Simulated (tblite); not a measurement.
# C5H8Cl2Si: geometry relaxation

The run: geometry relaxation of C5H8Cl2Si. Method and program: GFN2-xTB geometry optimisation, gas phase (tblite 0.8.0).

It belongs to a series of runs on one base structure; here: constitutional isomer.

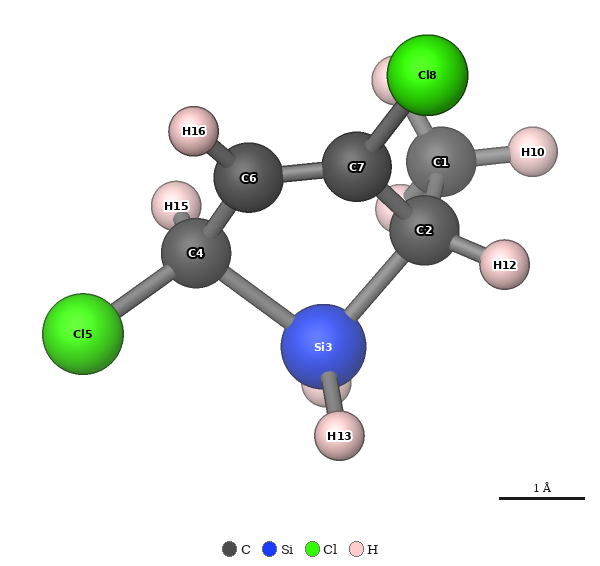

Fig. 1: The structure as given in the input (ball-and-stick view, seen at a tilt; atoms are numbered from 1 in the order of the input).

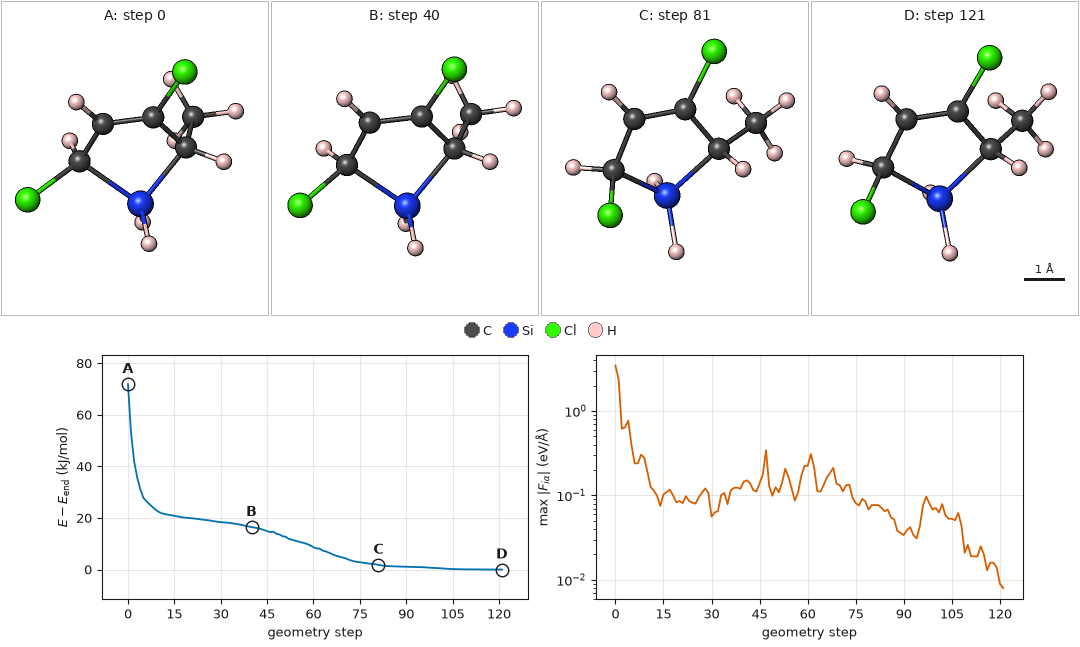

Fig. 2: Frames of the relaxation (ball-and-stick view, seen at a tilt) above the curves, on which the letters mark them (steps are counted from 0).

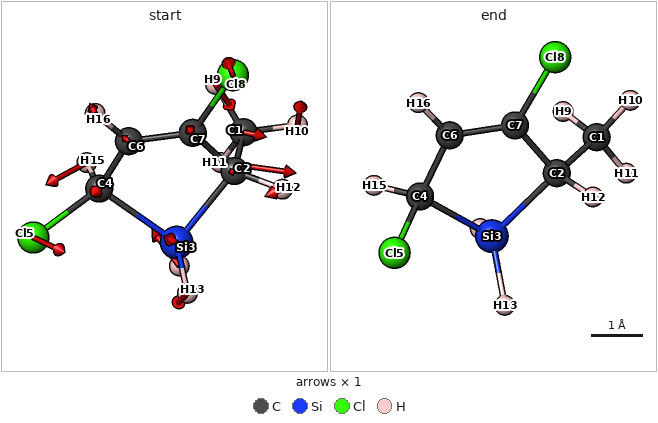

Fig. 3: Before (left) and after (right) the relaxation, at one scale (ball-and-stick view, seen at a tilt). The red arrows give the displacements, at true length. The energy falls by 71.9 kJ/mol in 121 geometry steps. Largest force component: 3.4 eV/Å at the start, 0.008 eV/Å at the end. The largest move after the best rigid fit is that of H11, 1.60 Å. By element the largest moves are H 1.60 Å, Cl 1.19 Å, C 0.51 Å, Si 0.46 Å. Distances before and after: C7–Cl8 1.807 → 1.727 Å, C2–Si3 1.869 → 1.918 Å, C6–C7 1.285 → 1.327 Å, C6–H16 1.121 → 1.079 Å. Among the angles that change: Cl5–C4–H15 115.0° → 104.4°, Si3–C4–H15 107.3° → 117.1°, C1–C2–Si3 107.4° → 114.5°. (Atoms are counted from 1 in the order of the input.)

The input that produced these results follows, with the program's output.

Input:
```
{"job": {"kind": "relax", "xc": "GFN2-xTB", "basis": "xTB"}, "charge": 0, "multiplicity": 1}
C      1.784700     0.092500    -0.520500
C      0.806700     0.313700     0.607600
Si    -0.221800    -1.238500     0.769500
C     -1.474300    -0.622200    -0.537100
Cl    -3.109800    -1.210300    -0.177300
C     -1.313300     0.823700    -0.340200
C     -0.232900     1.264000     0.197500
Cl     0.041100     3.029200     0.469900
H      1.438800     0.725000    -1.367900
H      2.801400     0.344000    -0.172400
H      1.717900    -0.980100    -0.799500
H      1.301100     0.565500     1.569800
H     -0.785300    -1.253800     2.118100
H      0.462800    -2.449900     0.349200
H     -1.087200    -0.906200    -1.518000
H     -2.137400     1.512400    -0.660000
```

The first line tells a small driver script what to run in tblite; the rest is the geometry in Å.

Launch command:
```bash
OMP_NUM_THREADS=1 python <driver script> task.json out
```

The program's output:
```
step      E/eV     max force
  0    -695.76798    3.931
  1    -695.96548    2.748
  2    -696.07874    0.661
  3    -696.14393    0.716
  4    -696.19125    0.856
  5    -696.22486    0.436
  6    -696.23912    0.297
  7    -696.25109    0.271
  8    -696.26244    0.360
  9    -696.27348    0.283
 10    -696.28188    0.196
 11    -696.28724    0.155
 12    -696.29048    0.152
 13    -696.29287    0.142
 14    -696.29499    0.113
 15    -696.29715    0.115
 16    -696.29954    0.122
 17    -696.30197    0.129
 18    -696.30400    0.109
 19    -696.30537    0.091
 20    -696.30641    0.093
 21    -696.30755    0.095
 22    -696.30896    0.125
 23    -696.31062    0.119
 24    -696.31230    0.110
 25    -696.31380    0.092
 26    -696.31528    0.126
 27    -696.31715    0.140
 28    -696.31935    0.144
 29    -696.32130    0.134
 30    -696.32263    0.071
 31    -696.32360    0.065
 32    -696.32461    0.080
 33    -696.32599    0.126
 34    -696.32773    0.128
 35    -696.32968    0.101
 36    -696.33179    0.120
 37    -696.33430    0.136
 38    -696.33727    0.166
 39    -696.34015    0.152
 40    -696.34253    0.146
 41    -696.34470    0.154
 42    -696.34713    0.145
 43    -696.35034    0.150
 44    -696.35438    0.161
 45    -696.35874    0.144
 46    -696.36285    0.192
 47    -696.36116    0.345
 48    -696.36926    0.160
 49    -696.37209    0.119
 50    -696.37926    0.130
 51    -696.38141    0.122
 52    -696.39000    0.152
 53    -696.39302    0.213
 54    -696.39690    0.183
 55    -696.40050    0.127
 56    -696.40394    0.108
 57    -696.40662    0.120
 58    -696.41091    0.190
 59    -696.41625    0.261
 60    -696.42369    0.261
 61    -696.42841    0.319
 62    -696.42912    0.355
 63    -696.43720    0.137
 64    -696.44047    0.130
 65    -696.44562    0.150
 66    -696.45078    0.177
 67    -696.45661    0.214
 68    -696.45969    0.231
 69    -696.46372    0.154
 70    -696.46656    0.143
 71    -696.47143    0.137
 72    -696.47616    0.161
 73    -696.47982    0.156
 74    -696.48214    0.128
 75    -696.48388    0.114
 76    -696.48553    0.105
 77    -696.48741    0.120
 78    -696.48922    0.098
 79    -696.49057    0.083
 80    -696.49208    0.104
 81    -696.49418    0.107
 82    -696.49651    0.088
 83    -696.49825    0.102
 84    -696.49925    0.085
 85    -696.49972    0.089
 86    -696.50038    0.077
 87    -696.50086    0.069
 88    -696.50132    0.050
 89    -696.50156    0.044
 90    -696.50194    0.043
 91    -696.50229    0.045
 92    -696.50270    0.048
 93    -696.50306    0.035
 94    -696.50338    0.039
 95    -696.50373    0.051
 96    -696.50428    0.080
 97    -696.50509    0.099
 98    -696.50599    0.087
 99    -696.50676    0.072
100    -696.50739    0.072
101    -696.50803    0.071
102    -696.50889    0.081
103    -696.50983    0.080
104    -696.51067    0.065
105    -696.51123    0.067
106    -696.51156    0.062
107    -696.51184    0.062
108    -696.51210    0.044
109    -696.51235    0.025
110    -696.51243    0.028
111    -696.51252    0.024
112    -696.51259    0.022
113    -696.51270    0.028
114    -696.51285    0.034
115    -696.51299    0.026
116    -696.51307    0.017
117    -696.51310    0.019
118    -696.51313    0.018
119    -696.51315    0.015
120    -696.51320    0.011
121    -696.51324    0.010
```

Trajectory as extended XYZ (Å, eV, eV/Å), 7 of the 122 frames kept, from step=0 to step=121:
```
16
Properties=species:S:1:pos:R:3:forces:R:3 step=0 energy=-695.76798
C     1.7847    0.0925   -0.5205    0.5200  -0.0250  -0.5440
C     0.8067    0.3137    0.6076    0.4790  -0.0320   1.2580
Si   -0.2218   -1.2385    0.7695   -0.5770  -1.0030   0.8170
C    -1.4743   -0.6222   -0.5371    0.8510  -0.6030   0.4860
Cl   -3.1098   -1.2103   -0.1773   -0.1040   0.0300  -0.4000
C    -1.3133    0.8237   -0.3402   -3.4460   1.1000  -1.5390
C    -0.2329    1.2640    0.1975    1.7160   2.4240   1.4910
Cl    0.0411    3.0292    0.4699   -0.1140  -1.1520  -0.2160
H     1.4388    0.7250   -1.3679    0.7970  -0.5320   0.3850
H     2.8014    0.3440   -0.1724   -0.4300  -0.1140  -0.6790
H     1.7179   -0.9801   -0.7995    0.6050   0.8230  -0.3040
H     1.3011    0.5655    1.5698   -0.1790   0.2710  -0.7030
H    -0.7853   -1.2538    2.1181   -0.1490  -0.1690  -0.0610
H     0.4628   -2.4499    0.3492    0.0330  -0.1880   0.0590
H    -1.0872   -0.9062   -1.5180   -0.7960  -0.1330  -0.2380
H    -2.1374    1.5124   -0.6600    0.7930  -0.6990   0.1900
16
Properties=species:S:1:pos:R:3:forces:R:3 step=20 energy=-696.30641
C     1.8499    0.1395   -0.5372   -0.0230   0.0180   0.0440
C     0.8138    0.2856    0.6024   -0.0080  -0.0190   0.0300
Si   -0.2548   -1.2950    0.8394    0.0280   0.0350  -0.0210
C    -1.4908   -0.6317   -0.4772   -0.0330  -0.0100  -0.0070
Cl   -3.1855   -1.1541   -0.2073    0.0160   0.0070   0.0170
C    -1.3618    0.8522   -0.3503   -0.0150  -0.0450   0.0070
C    -0.2423    1.2832    0.2183    0.0510  -0.0300  -0.0090
Cl    0.0993    2.9563    0.4597    0.0180   0.0200  -0.0240
H     1.5778    0.7757   -1.3770    0.0160  -0.0210   0.0110
H     2.8410    0.4334   -0.2022   -0.0130  -0.0050  -0.0010
H     1.9037   -0.8854   -0.9002    0.0300   0.0530   0.0040
H     1.3283    0.6230    1.5032   -0.0500  -0.0140  -0.0040
H    -0.9119   -1.3852    2.1399    0.0190   0.0330  -0.0070
H     0.4279   -2.5301    0.4608   -0.0120   0.0130  -0.0340
H    -1.2489   -0.9607   -1.4905   -0.0860   0.0340  -0.0110
H    -2.1532    1.5022   -0.6933    0.0610  -0.0690   0.0050
16
Properties=species:S:1:pos:R:3:forces:R:3 step=40 energy=-696.34253
C     1.9502    0.2051   -0.4544    0.0050  -0.0230   0.0290
C     0.7983    0.2490    0.5741    0.0470   0.0050  -0.0010
Si   -0.2590   -1.3433    0.7287    0.0670   0.0280   0.0360
C    -1.6008   -0.6425   -0.4484   -0.0290  -0.0750   0.0050
Cl   -3.2494   -1.0992    0.1231    0.0130   0.1450  -0.0010
C    -1.3766    0.8307   -0.4005   -0.0450  -0.0270   0.0430
C    -0.2350    1.2427    0.1376   -0.0270  -0.0190  -0.0600
Cl    0.1793    2.9126    0.2665   -0.0070   0.0370  -0.0280
H     1.7114    0.8196   -1.3221    0.0240  -0.0370   0.0730
H     2.8683    0.5834   -0.0105   -0.0180   0.0070  -0.0780
H     2.1380   -0.8056   -0.8106   -0.0090   0.0130   0.0470
H     1.2076    0.5674    1.5342    0.0080  -0.0190   0.0160
H    -0.8098   -1.4303    2.0786    0.0000  -0.0820  -0.0020
H     0.3621   -2.5742    0.2483    0.0150   0.0340  -0.0160
H    -1.5709   -1.0143   -1.4718    0.0280   0.0220  -0.0630
H    -2.1213    1.5079   -0.7842   -0.0710  -0.0110  -0.0010
16
Properties=species:S:1:pos:R:3:forces:R:3 step=60 energy=-696.42369
C     2.0999    0.2509   -0.1544    0.0060   0.0270   0.0000
C     0.7175    0.2392    0.5176    0.0030   0.0620  -0.0410
Si   -0.2172   -1.4220    0.4182   -0.1410  -0.0430   0.0330
C    -1.8139   -0.6146   -0.2883   -0.1400   0.0770   0.0110
Cl   -3.1900   -0.6432    0.8967    0.1440  -0.0560   0.0130
C    -1.4414    0.8082   -0.5250    0.0450  -0.0510  -0.0810
C    -0.2395    1.1987   -0.1207    0.0320   0.0730  -0.0450
Cl    0.2937    2.8284   -0.3312    0.0290   0.0140   0.0180
H     2.0287    0.5783   -1.1903   -0.0770  -0.0500   0.0300
H     2.7666    0.9397    0.3637    0.0270  -0.1240  -0.0850
H     2.5285   -0.7528   -0.1555    0.0680   0.2240   0.1150
H     0.8403    0.5473    1.5593    0.0590  -0.0130   0.0400
H    -0.3827   -2.0378    1.7280   -0.0740  -0.0420   0.0040
H     0.3838   -2.3160   -0.5684   -0.0140  -0.0530  -0.0450
H    -2.2370   -1.0831   -1.1774    0.0550   0.0440  -0.0090
H    -2.1450    1.4878   -0.9836   -0.0220  -0.0880   0.0430
16
Properties=species:S:1:pos:R:3:forces:R:3 step=81 energy=-696.49418
C     2.1183    0.2762   -0.0132   -0.0170   0.0400  -0.0390
C     0.6821    0.2154    0.5018   -0.0190   0.0160  -0.0060
Si   -0.2126   -1.4596    0.2303   -0.0580   0.0120  -0.0160
C    -1.8518   -0.5789   -0.2322   -0.0440   0.0330   0.0320
Cl   -2.8920   -0.5120    1.2551    0.0150  -0.0230  -0.0340
C    -1.4447    0.8071   -0.5755   -0.0150  -0.0160  -0.0440
C    -0.2250    1.1798   -0.2053    0.0060  -0.0300  -0.0120
Cl    0.3654    2.7638   -0.5325    0.0450   0.0720   0.0340
H     2.1302    0.2039   -1.1001    0.0440  -0.0590   0.0770
H     2.5959    1.2115    0.2719   -0.0120   0.0090  -0.0240
H     2.6940   -0.5438    0.4060    0.0460  -0.0170  -0.0290
H     0.6914    0.4880    1.5626    0.0080  -0.0380   0.0150
H    -0.3709   -2.3154    1.3968    0.0430   0.0150   0.0580
H     0.3346   -2.1746   -0.9253   -0.0010   0.0230  -0.0030
H    -2.4850   -1.0294   -0.9913   -0.0190  -0.0100  -0.0270
H    -2.1374    1.4769   -1.0606   -0.0250  -0.0270   0.0170
16
Properties=species:S:1:pos:R:3:forces:R:3 step=101 energy=-696.50803
C     2.1131    0.2566   -0.0658    0.0190  -0.0030  -0.0010
C     0.6964    0.2165    0.5041    0.0000   0.0030   0.0060
Si   -0.2241   -1.4488    0.2703    0.0610  -0.0350   0.0120
C    -1.8417   -0.5798   -0.2761   -0.0240  -0.0070   0.0320
Cl   -2.9993   -0.5726    1.1189   -0.0040  -0.0020   0.0020
C    -1.4396    0.8245   -0.5518    0.0220   0.0150  -0.0080
C    -0.2255    1.1950   -0.1599   -0.0040   0.0170   0.0110
Cl    0.3530    2.8095   -0.3630   -0.0580  -0.0070  -0.0220
H     2.1037    0.0408   -1.1315   -0.0030  -0.0100  -0.0010
H     2.5731    1.2325    0.0811   -0.0510  -0.0110   0.0070
H     2.7260   -0.4883    0.4335    0.0410  -0.0240  -0.0080
H     0.7570    0.4908    1.5633    0.0120  -0.0220  -0.0020
H    -0.3775   -2.2228    1.4963   -0.0040  -0.0030  -0.0160
H     0.3295   -2.2201   -0.8472   -0.0050   0.0150   0.0390
H    -2.4035   -1.0319   -1.0911    0.0090   0.0630  -0.0240
H    -2.1483    1.5071   -0.9924   -0.0110   0.0110  -0.0270
16
Properties=species:S:1:pos:R:3:forces:R:3 step=121 energy=-696.51324
C     2.0899    0.2374   -0.1551   -0.0010  -0.0030  -0.0010
C     0.7230    0.2203    0.5310   -0.0040  -0.0040  -0.0040
Si   -0.2300   -1.4355    0.3663    0.0010  -0.0060   0.0000
C    -1.8068   -0.5814   -0.3209   -0.0040  -0.0030   0.0010
Cl   -3.1337   -0.6688    0.9069    0.0030   0.0040  -0.0030
C    -1.4230    0.8433   -0.5043    0.0000  -0.0010  -0.0010
C    -0.2220    1.2136   -0.0779   -0.0010   0.0040   0.0040
Cl    0.3176    2.8495   -0.2046   -0.0010   0.0010   0.0040
H     1.9929   -0.0069   -1.2104   -0.0070  -0.0010   0.0040
H     2.5483    1.2206   -0.0720    0.0070   0.0010   0.0020
H     2.7490   -0.4921    0.3092   -0.0050   0.0080  -0.0030
H     0.8758    0.4978    1.5790    0.0050   0.0020  -0.0010
H    -0.4743   -2.1092    1.6360    0.0010  -0.0020   0.0010
H     0.3663   -2.3118   -0.6433   -0.0020   0.0050   0.0000
H    -2.2448   -1.0023   -1.2247    0.0000  -0.0030   0.0020
H    -2.1358    1.5344   -0.9267    0.0070  -0.0010  -0.0060
```

Summary:

- outcome: converged
- total energy: −696.5132 eV
- hardware: 1 CPU thread, shared host
- wall time: 1.7 s
- peak memory: 0.18 GiB

Hardware: one thread of Intel Xeon at 2.7 GHz. The machine was shared with other jobs.
